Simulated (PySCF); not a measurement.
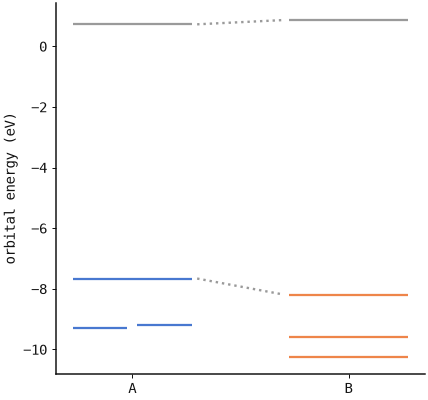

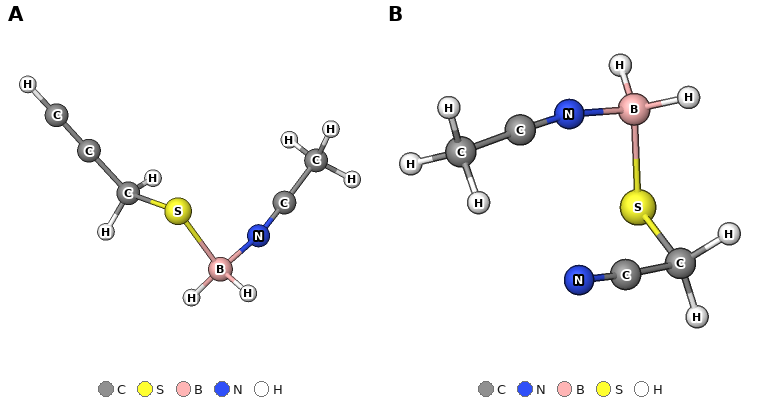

Related molecules: A is C₅H₈BNS, SMILES C#CCS[BH2-][N+]#CC; B is C₄H₇BN₂S, SMILES CC#[N+][BH2-]SCC#N. Frontier orbital energies, ωB97X-D/def2-SVPD in PySCF 2.14.0, at a GFN2-xTB geometry (no frequency check); drawn are at most three filled levels and, in grey, the LUMO with any level within 0.03 eV of it; dotted lines join the HOMOs and the LUMOs.

### What does the change do to the frontier levels?

From A to B the HOMO falls by 0.53 eV and the LUMO rises by 0.14 eV, so the separation goes from 8.39 to 9.06 eV.

Limits of at least one run: empty levels above zero depend strongly on the basis; one conformer of a flexible molecule; the tight-binding geometry is rougher than a DFT one and adds to the error.

Of two timed runs behind this (TDDFT wB97X-D/def2-SVPD; inputs of 15 to 16 atoms), the shorter took 92 s of wall time and the longer 1.7 min, on one thread of Arm Neoverse N1. The hosts were shared with other jobs.
